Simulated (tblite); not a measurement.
## Run report: Si2P2H6O4, geometry relaxation

The run: geometry relaxation of Si2P2H6O4. Method and program: GFN2-xTB geometry optimisation, gas phase (tblite 0.8.0).

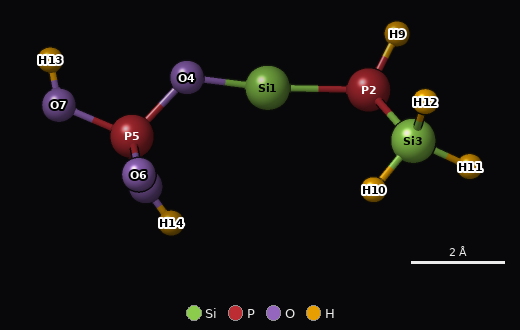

*The input geometry (ball-and-stick view, seen at a tilt; atoms are numbered from 1 in the order of the input).*

Bond lengths as drawn: H–O 0.96 to 0.99 Å, H–P 1.40 Å, H–Si 1.42 Å, O–P 1.71 to 1.74 Å, O–Si 1.77 Å and P–Si 2.16 to 2.18 Å.

**Key numbers**

```csv
quantity,value
outcome,converged
total energy,−762.4941 eV
hardware,"1 CPU thread, shared host"
wall time,10 s
peak memory,0.18 GiB
```

**Input**
```
{"job": {"kind": "relax", "xc": "GFN2-xTB", "basis": "xTB"}, "charge": 0, "multiplicity": 1}
Si     1.036446    -0.816644     0.246319
P      0.831776    -1.027368    -1.915449
Si    -0.893425    -0.102173    -2.819534
O      1.002262    -0.838844     2.017349
P      1.007132     0.562081     3.052520
O     -0.555172     1.315703     2.979954
O      1.329330     0.084847     4.677098
O      2.208893     1.645592     2.496909
H      1.170291    -2.290318    -2.420495
H     -1.265010     1.034072    -2.046536
H     -0.583693     0.320939    -4.136059
H     -1.984800    -1.009568    -2.858655
H      1.439149    -0.860694     4.965827
H      2.077539     2.361774     1.867998
```

The first line tells a small driver script what to run in tblite; the rest is the geometry in Å.

Launch command:
```bash
OMP_NUM_THREADS=1 python <driver script> task.json out
```

**Log**
```
step      E/eV     max force
  0    -756.57336    7.635
  1    -758.28090    4.156
  2    -758.19508   18.547
  3    -759.42445    2.398
  4    -759.75600    2.050
  5    -760.14401    1.979
  6    -760.36592    1.413
  7    -760.64866    1.200
  8    -760.74719    1.037
  9    -760.83905    0.819
 10    -760.96569    1.347
 11    -761.06113    1.391
 12    -761.17858    1.213
 13    -761.28077    1.076
 14    -761.39136    1.377
 15    -761.46632    1.388
 16    -761.54092    0.754
 17    -761.57928    0.428
 18    -761.60664    0.513
 19    -761.63684    0.620
 20    -761.67436    0.633
 21    -761.70622    0.456
 22    -761.72778    0.359
 23    -761.74477    0.368
 24    -761.76432    0.473
 25    -761.78661    0.422
 26    -761.80119    0.241
 27    -761.80899    0.280
 28    -761.81712    0.301
 29    -761.83014    0.417
 30    -761.84175    0.380
 31    -761.85152    0.254
 32    -761.86019    0.263
 33    -761.87025    0.348
 34    -761.88366    0.359
 35    -761.90007    0.368
 36    -761.91328    0.554
 37    -761.91885    0.605
 38    -761.94187    0.406
 39    -761.95822    0.286
 40    -761.97829    0.314
 41    -761.98781    0.320
 42    -761.99806    0.355
 43    -762.01003    0.284
 44    -762.02349    0.296
 45    -762.03998    0.366
 46    -762.05685    0.358
 47    -762.07204    0.349
 48    -762.05765    1.078
 49    -762.08885    0.370
 50    -762.09414    0.178
 51    -762.10244    0.236
 52    -762.10562    0.231
 53    -762.11150    0.159
 54    -762.11741    0.121
 55    -762.12231    0.132
 56    -762.12550    0.176
 57    -762.12869    0.154
 58    -762.13171    0.297
 59    -762.13584    0.239
 60    -762.14063    0.170
 61    -762.14433    0.141
 62    -762.14645    0.153
 63    -762.14818    0.301
 64    -762.15013    0.164
 65    -762.15596    0.329
 66    -762.16275    0.344
 67    -762.17235    0.314
 68    -762.17607    0.239
 69    -762.17820    0.210
 70    -762.18002    0.167
 71    -762.18258    0.131
 72    -762.18648    0.160
 73    -762.19158    0.240
 74    -762.19824    0.291
 75    -762.20899    0.355
 76    -762.20233    1.216
 77    -762.22613    0.658
 78    -762.23859    0.299
 79    -762.25424    0.650
 80    -762.26421    0.360
 81    -762.27587    0.216
 82    -762.28672    0.244
 83    -762.28986    0.559
 84    -762.29983    0.675
 85    -762.31343    0.305
 86    -762.32131    0.209
 87    -762.33015    0.251
 88    -762.33644    0.248
 89    -762.33936    0.159
 90    -762.34261    0.166
 91    -762.34747    0.209
 92    -762.35082    0.207
 93    -762.35459    0.173
 94    -762.35733    0.136
 95    -762.35999    0.122
 96    -762.36297    0.178
 97    -762.36756    0.215
 98    -762.37395    0.192
 99    -762.38129    0.168
100    -762.38848    0.236
101    -762.39449    0.240
102    -762.39984    0.206
103    -762.40471    0.168
104    -762.40848    0.151
105    -762.41080    0.122
106    -762.41325    0.107
107    -762.41622    0.139
108    -762.41870    0.133
109    -762.42069    0.104
110    -762.42235    0.090
111    -762.42343    0.064
112    -762.42419    0.099
113    -762.42480    0.063
114    -762.42542    0.070
115    -762.42593    0.062
116    -762.42653    0.072
117    -762.42727    0.070
118    -762.42811    0.089
119    -762.42893    0.113
120    -762.42969    0.106
121    -762.43044    0.108
122    -762.43126    0.080
123    -762.43218    0.095
124    -762.43314    0.089
125    -762.43377    0.145
126    -762.43488    0.071
127    -762.43610    0.104
128    -762.43721    0.094
129    -762.43902    0.121
130    -762.44140    0.160
131    -762.44461    0.158
132    -762.44695    0.186
133    -762.44730    0.275
134    -762.44964    0.101
135    -762.45086    0.102
136    -762.45447    0.178
137    -762.45788    0.159
138    -762.46186    0.164
139    -762.46605    0.228
140    -762.46924    0.214
141    -762.47507    0.159
142    -762.47928    0.139
143    -762.48349    0.148
144    -762.48575    0.116
145    -762.48715    0.129
146    -762.48788    0.089
147    -762.48844    0.065
148    -762.48912    0.071
149    -762.48980    0.086
150    -762.49074    0.077
151    -762.49156    0.089
152    -762.49231    0.063
153    -762.49281    0.059
154    -762.49314    0.042
155    -762.49341    0.053
156    -762.49357    0.042
157    -762.49367    0.021
158    -762.49373    0.013
159    -762.49377    0.015
160    -762.49379    0.013
161    -762.49381    0.010
162    -762.49382    0.009
163    -762.49384    0.010
164    -762.49385    0.010
165    -762.49387    0.010
166    -762.49388    0.009
167    -762.49390    0.010
168    -762.49392    0.012
169    -762.49394    0.014
170    -762.49396    0.014
171    -762.49399    0.012
172    -762.49401    0.014
173    -762.49403    0.015
174    -762.49405    0.011
175    -762.49408    0.015
176    -762.49410    0.014
177    -762.49412    0.010
178    -762.49413    0.007
```

**Trajectory as extended XYZ (Å, eV, eV/Å), 8 of the 27 frames kept, from step=0 to step=178**
```
14
Properties=species:S:1:pos:R:3:forces:R:3 step=0 energy=-756.57336
Si    1.0364   -0.8166    0.2463    2.5200   0.5220   2.1560
P     0.8318   -1.0274   -1.9154    0.4610  -0.7620  -0.3900
Si   -0.8934   -0.1022   -2.8195   -0.6210  -0.1780  -0.6720
O     1.0023   -0.8388    2.0173   -0.3340   2.6000   1.5390
P     1.0071    0.5621    3.0525   -6.2720   1.9860  -0.5680
O    -0.5552    1.3157    2.9800    6.9470  -3.1610   0.1900
O     1.3293    0.0848    4.6771    0.2330  -0.1250  -2.5050
O     2.2089    1.6456    2.4969   -0.8580  -2.2920   1.4020
H     1.1703   -2.2903   -2.4205   -0.6420   0.3550  -0.1420
H    -1.2650    1.0341   -2.0465   -0.0160   0.6200   0.6430
H    -0.5837    0.3209   -4.1361    0.2780   0.2860  -0.9490
H    -1.9848   -1.0096   -2.8587   -0.8240  -0.6530  -0.0400
H     1.4391   -0.8607    4.9658   -0.1360   1.3180  -0.9960
H     2.0775    2.3618    1.8680   -0.7380  -0.5160   0.3320
14
Properties=species:S:1:pos:R:3:forces:R:3 step=28 energy=-761.81712
Si    1.3336   -1.5898    0.5696   -0.0660  -0.1450   0.2330
P     0.8628   -0.6563   -1.3574    0.1730   0.1180  -0.0910
Si   -0.9034   -0.0647   -2.5899   -0.1200   0.0150  -0.0090
O     1.0314   -0.6586    1.8744    0.1110   0.0320  -0.2470
P     0.9165    0.6416    2.7615   -0.2900  -0.0390  -0.0670
O    -0.3530    1.3561    2.6865    0.1440   0.0180  -0.0400
O     1.3043    0.0252    4.1683   -0.0010  -0.0090   0.1920
O     2.1791    1.5383    2.3939   -0.1090  -0.0780  -0.0780
H     1.0853   -1.8630   -1.9910   -0.0090   0.0450  -0.1200
H    -1.4904    1.1597   -2.0555    0.0530   0.0260   0.0880
H    -0.3707    0.1491   -3.9370    0.0320   0.0120  -0.0360
H    -1.9176   -1.1196   -2.6564   -0.0410  -0.0740   0.0450
H     1.3113   -0.9285    4.1039    0.0670   0.0520   0.1370
H     1.8316    2.3900    2.1363    0.0560   0.0260  -0.0060
14
Properties=species:S:1:pos:R:3:forces:R:3 step=49 energy=-762.08885
Si    0.3622   -1.5625    0.5005   -0.0010  -0.0930  -0.0700
P     1.1525   -0.4795   -1.2991    0.0290  -0.1400  -0.1600
Si   -0.7777   -0.0703   -2.3548   -0.1820   0.1400  -0.1360
O     1.1232   -0.8161    1.7559    0.0680   0.1070   0.0430
P     0.8692    0.5243    2.5309    0.0240   0.0290   0.0590
O    -0.3617    1.2407    2.2246   -0.0410  -0.1590   0.0360
O     1.0300    0.0453    4.0401   -0.3000   0.2160  -0.0020
O     2.1671    1.4129    2.2492    0.0040  -0.0980  -0.0030
H     1.3580   -1.6716   -2.0125   -0.0190   0.1380   0.1580
H    -1.3484    1.1410   -1.7563    0.0420  -0.0680  -0.0680
H    -0.4503    0.1531   -3.7775   -0.0150  -0.0130   0.2300
H    -1.7758   -1.1533   -2.2874    0.1330   0.0560   0.0370
H     1.6177   -0.6935    4.1644    0.1740  -0.0580  -0.0570
H     1.8547    2.3089    2.1292    0.0840  -0.0580  -0.0680
14
Properties=species:S:1:pos:R:3:forces:R:3 step=77 energy=-762.22613
Si    0.6389   -1.8032    0.4709    0.0600   0.0050   0.0830
P     1.1609   -0.3787   -1.1792   -0.1200   0.0000  -0.0740
Si   -0.8246    0.0520   -2.1509    0.1650   0.0080  -0.0390
O     1.2221   -1.0463    1.8241   -0.1140   0.0270  -0.0330
P     0.7810    0.3498    2.4115   -0.3010   0.0290  -0.0230
O    -0.4167    0.9191    1.7965    0.2970  -0.1810   0.0480
O     0.7038    0.0757    3.9659    0.3670  -0.0090   0.0650
O     2.0978    1.2505    2.3285    0.0260  -0.2930   0.2740
H     1.4161   -1.4253   -2.0641    0.0520   0.0310   0.0380
H    -1.3272    1.2948   -1.5845   -0.0840  -0.0120   0.0940
H    -0.4858    0.3079   -3.5618   -0.0500  -0.0900   0.1020
H    -1.7636   -1.0779   -2.0547    0.0590   0.1330   0.0060
H     1.6046    0.0273    4.3123   -0.4080  -0.0630  -0.0350
H     2.0134    1.8337    1.5929    0.0490   0.4160  -0.5080
14
Properties=species:S:1:pos:R:3:forces:R:3 step=105 energy=-762.41080
Si    1.0319   -2.0026    0.3950    0.0280  -0.0370   0.0440
P     1.3320   -0.2573   -0.9643   -0.0990   0.0430  -0.0070
Si   -0.7725    0.1514   -1.6670    0.0750  -0.0170   0.0020
O     1.0376   -1.2561    1.8741   -0.0260  -0.0390  -0.0400
P     0.6627    0.2586    2.1144   -0.0400   0.0330  -0.0680
O    -0.4374    0.7288    1.2776    0.0010  -0.0450   0.0150
O     0.4004    0.3324    3.6619   -0.0380   0.0710   0.0150
O     2.0329    1.0584    1.9446    0.0230  -0.0010   0.1200
H     1.6868   -1.0251   -2.0713   -0.0140   0.0200   0.0190
H    -1.3046    1.3741   -1.0847    0.0720  -0.0720   0.0010
H    -0.5354    0.3433   -3.1011   -0.0620   0.0150  -0.0820
H    -1.6421   -1.0214   -1.5000    0.0210   0.0420   0.0630
H     1.1984    0.3420    4.1891    0.0290  -0.0580  -0.0350
H     2.1298    1.3531    1.0390    0.0330   0.0470  -0.0480
14
Properties=species:S:1:pos:R:3:forces:R:3 step=133 energy=-762.44730
Si    1.1070   -1.9658    0.3536    0.0430   0.0330   0.0280
P     1.3749   -0.1868   -0.9679    0.0330  -0.0130   0.0110
Si   -0.7608    0.1086   -1.5983   -0.0080   0.0000   0.0260
O     1.0066   -1.2194    1.8344   -0.0180   0.0070  -0.1190
P     0.6662    0.3096    2.0464    0.0030  -0.0070   0.0370
O    -0.3761    0.8347    1.1708   -0.0140  -0.0230  -0.0510
O     0.3178    0.3695    3.5778   -0.1690   0.1120  -0.1140
O     2.0692    1.0661    1.9514   -0.0460   0.0060  -0.0440
H     1.7553   -0.9133   -2.0909    0.0190  -0.0280  -0.0310
H    -1.1980    1.4377   -1.2191   -0.0040   0.0700   0.0350
H    -0.6699    0.0483   -3.0626   -0.0630  -0.0780  -0.0260
H    -1.6245   -0.9690   -1.0986    0.0210   0.0380  -0.0320
H     0.9927   -0.0321    4.1149    0.1890  -0.0780   0.1840
H     2.1603    1.4914    1.0954    0.0130  -0.0380   0.0950
14
Properties=species:S:1:pos:R:3:forces:R:3 step=154 energy=-762.49314
Si    1.2900   -1.9303    0.2273    0.0000  -0.0180  -0.0300
P     1.4705   -0.1289   -1.0652    0.0350  -0.0180   0.0120
Si   -0.7403    0.1185   -1.4456    0.0060  -0.0060   0.0030
O     0.9713   -1.2159    1.6930    0.0110   0.0370   0.0130
P     0.6256    0.2963    1.9665   -0.0230   0.0250  -0.0170
O    -0.3376    0.8878    1.0389    0.0150  -0.0190   0.0320
O     0.1514    0.2983    3.4644   -0.0280  -0.0050  -0.0280
O     2.0337    1.0425    2.0347    0.0090  -0.0200   0.0060
H     1.7919   -0.8273   -2.2253   -0.0150   0.0090   0.0120
H    -1.0466    1.5368   -1.3656   -0.0010   0.0040   0.0040
H    -0.8919   -0.3272   -2.8424   -0.0070   0.0020  -0.0030
H    -1.5559   -0.7870   -0.6385   -0.0200  -0.0050  -0.0050
H     0.8127   -0.0397    4.0675    0.0150   0.0010   0.0050
H     2.2457    1.4555    1.1975    0.0020   0.0130  -0.0060
14
Properties=species:S:1:pos:R:3:forces:R:3 step=178 energy=-762.49413
Si    1.2847   -1.9446    0.2266   -0.0010  -0.0010  -0.0020
P     1.4749   -0.1469   -1.0667   -0.0010   0.0010  -0.0050
Si   -0.7366    0.1208   -1.4414    0.0000  -0.0050   0.0030
O     0.9882   -1.2175    1.6924    0.0030  -0.0020   0.0040
P     0.6288    0.2902    1.9642    0.0010  -0.0010   0.0020
O    -0.3377    0.8741    1.0360   -0.0040   0.0010   0.0020
O     0.1476    0.2877    3.4600    0.0020  -0.0040   0.0010
O     2.0318    1.0461    2.0372   -0.0010   0.0020   0.0000
H     1.7775   -0.8448   -2.2310    0.0030  -0.0030   0.0030
H    -1.0308    1.5414   -1.3518   -0.0010   0.0000   0.0010
H    -0.8901   -0.3079   -2.8437   -0.0010   0.0020  -0.0020
H    -1.5698   -0.7862   -0.6527    0.0040   0.0060   0.0000
H     0.8208   -0.0185    4.0676   -0.0050   0.0020  -0.0040
H     2.2313    1.4855    1.2105    0.0010   0.0000  -0.0030
```

Hardware: one thread of Intel Xeon Platinum 8488C. The machine was shared with other jobs.
